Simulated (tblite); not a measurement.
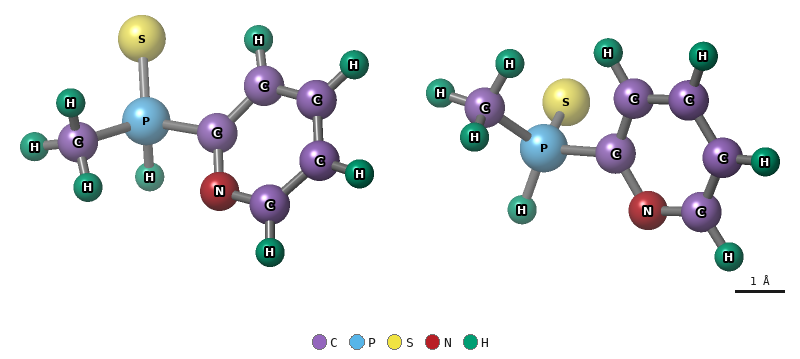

Two geometries of C6H8NPS, drawn at one scale. One is the start of a relaxation, the other its converged end. The picture is a ball-and-stick view, seen at a tilt.

Method: GFN2-xTB geometry optimisation, gas phase (tblite 0.8.0). 

### Which of the two is the end point?

The left one is the relaxed one. The largest move after the best rigid fit is that of an H atom, 1.50 Å. Largest moves by element: H 1.50 Å, S 1.48 Å, N 0.89 Å, C 0.85 Å, P 0.56 Å. Near-neighbour distances that change, for instance: P–S 1.723 → 1.931 Å, C–N 1.356 → 1.327 Å, C–C 1.361 → 1.386 Å, C–H 1.111 → 1.088 Å. Among the angles between lasting bonds that change: C–P–H 111.9° → 100.1°, C–P–H 111.7° → 100.6°, S–P–C 105.2° → 115.6°. Groups turn about C–P by about 70°. Over 142 geometry steps the energy falls by 164.3 kJ/mol. Cost: 1.2 s on 1 thread of Arm Neoverse V1, with other jobs on the host.
